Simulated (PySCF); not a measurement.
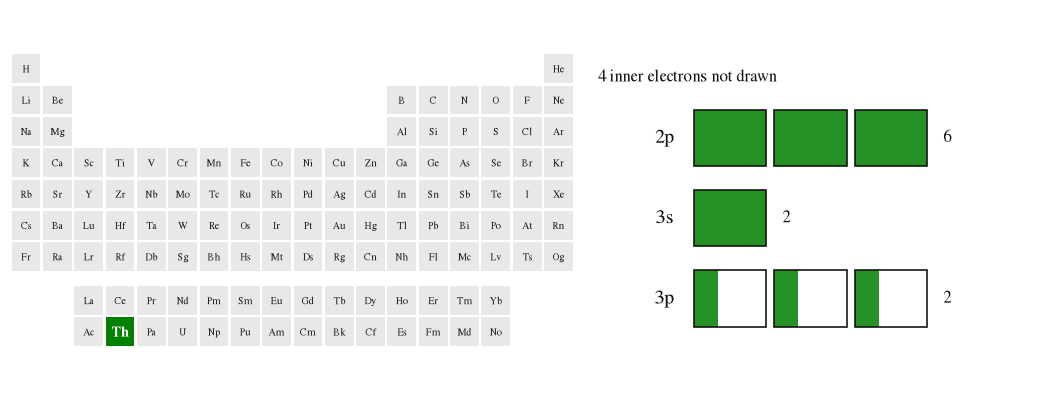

*Left, the place of thorium in the periodic table; right, the outer shells of the nominal configuration: a box for each of the 2l + 1 orbitals, shaded by the share of the shell that is filled, with the electron count at the right.*

# Atomic calculation, with input and output: Th⁷⁶⁺

Th⁷⁶⁺, configuration 1s2 2s2 2p6 3s2 3p2, multiplicity 3. Computed at this level: unrestricted PBE0, even-tempered 16s10p4d4f, non-relativistic, point nucleus (PySCF).

**Input**
```python
from pyscf import gto, scf, dft, mp, cc
mol = gto.M(atom="Th 0 0 0", charge=76, spin=2, symmetry="D2h",
            basis=gto.etbs([(0, 16, 26, 2.5), (1, 10, 34, 2.5), (2, 4, 130, 2.7), (3, 4, 190, 2.7)]))
mf = dft.UKS(mol, xc="PBE0")
mf.irrep_nelec = {'Ag': (3, 3), 'B1u': (2, 1), 'B2u': (2, 1), 'B3u': (1, 1)}
mf.kernel()
```

The script is an equivalent of what the driver set up; the driver started from orbitals of its own, so the log can be shorter than this script's would be, and it computed the properties (radii, ⟨L²⟩, response) afterwards. It held the occupations shell by shell, which the script's counts by irreducible representation don't always enforce.

**Output (extracts)**
```
damping factor = 0
level_shift factor = 0
DIIS = <class 'pyscf.scf.diis.CDIIS'>
diis_start_cycle = 1
diis_space = 10
diis_damp = 0
SCF conv_tol = 1e-09
SCF conv_tol_grad = None
number electrons alpha = 8  beta = 6
XC functionals = PBE0
    C. Adamo and V. Barone.,  J. Chem. Phys. 110, 6158 (1999)
    M. Ernzerhof and G. E. Scuseria.,  J. Chem. Phys. 110, 5029 (1999)
cycle= 1 E= -16881.0786420793  delta_E= -0.00806  |g|= 0.0272  |ddm|= 0.0212
cycle= 2 E= -16881.078652689  delta_E= -1.06e-05  |g|= 0.00152  |ddm|= 0.00102
cycle= 3 E= -16881.0786527272  delta_E= -3.82e-08  |g|= 2.54e-05  |ddm|= 6.42e-05
cycle= 4 E= -16881.0786527272  delta_E= -2.18e-11  |g|= 5.4e-07  |ddm|= 8.05e-07
converged SCF energy = -16881.0786527272  <S^2> = 2.0001433  2S+1 = 3.0000955
```

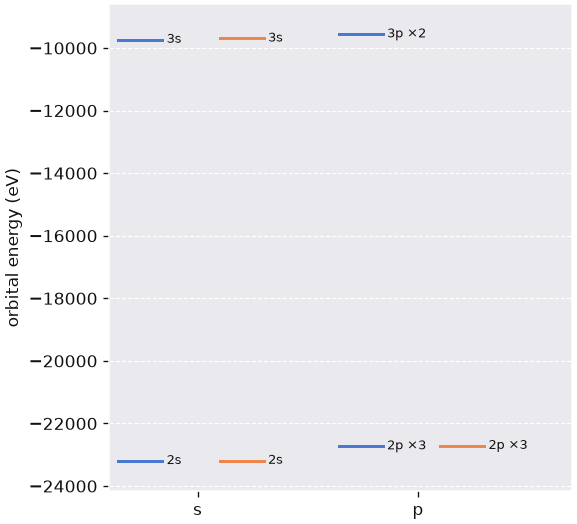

*Orbital energies of the mean field, from the top down to −23.19 keV, by angular momentum, α spin at the left of each column and β at the right; ×n counts the orbitals under one label.*

The highest filled orbital is 3p α at −9558 eV, the lowest empty one p α at −9521 eV.

**Key numbers**

- outcome: converged
- total energy: −16881.0787 hartree
- kinetic energy: 16880.9931 hartree
- ⟨S²⟩: 2.000
- ⟨L²⟩: 2.00
- SCF iterations: 4
- hardware: 1 CPU thread, shared host
- CPU time: 0.87 s (integrals apart)

**Remarks**

Relativity is left out, which matters for an atom this heavy.
